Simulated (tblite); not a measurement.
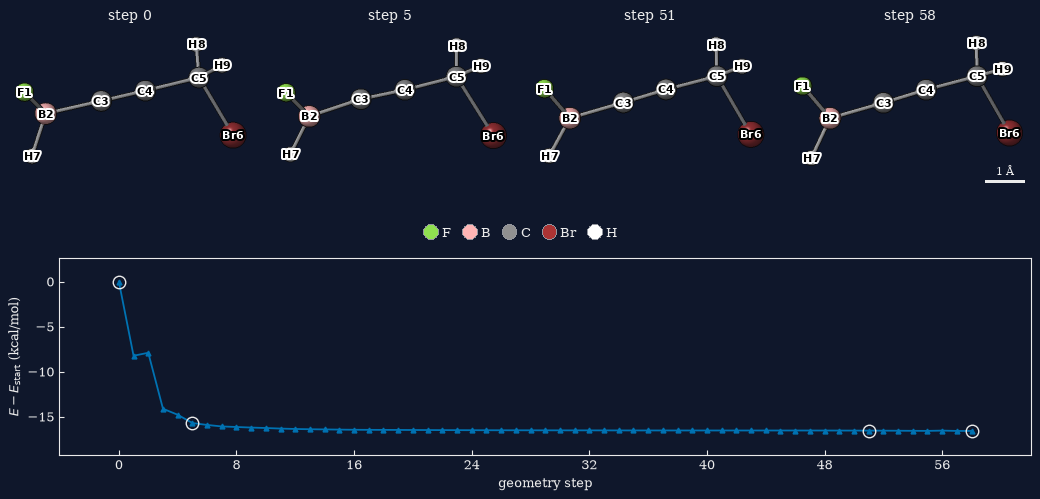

Frames of a relaxation of C₃H₃BBrF, marked on the history of the run. The picture is a ball-and-stick view, seen at a tilt.

Computed with GFN2-xTB geometry optimisation, gas phase in tblite 0.8.0. 

Q: What happens along the run?

A: After 58 geometry steps the energy has fallen by 16.6 kcal/mol. The atom that moves furthest after the best rigid fit is F1 (0.42 Å). By element the largest moves are F 0.42 Å, B 0.22 Å, Br 0.21 Å, H 0.12 Å, C 0.12 Å. Among the contacts that change: F1–B2 1.482 → 1.315 Å, C5–Br6 1.916 → 1.981 Å, C4–C5 1.482 → 1.432 Å, C5–H8 1.111 → 1.091 Å. Bond angles that change, for instance: C3–B2–H7 115.8° → 122.9°, Br6–C5–H8 111.5° → 105.9°, C4–C5–H8 106.2° → 111.3°. From step 0 to 5: B2 moves most (0.18 Å), energy −15.7 kcal/mol. From step 5 to 51: F1 moves most (0.18 Å), energy −0.84 kcal/mol. From step 51 to 58: F1 moves most (0.15 Å), energy −0.03 kcal/mol.

The GFN2-xTB geometry optimisation behind this (9 atoms in its input) took 0.41 s (wall time) on one thread of Arm Neoverse N1, with a peak memory of 0.18 GiB. The host was shared with other jobs, which can slow a run.
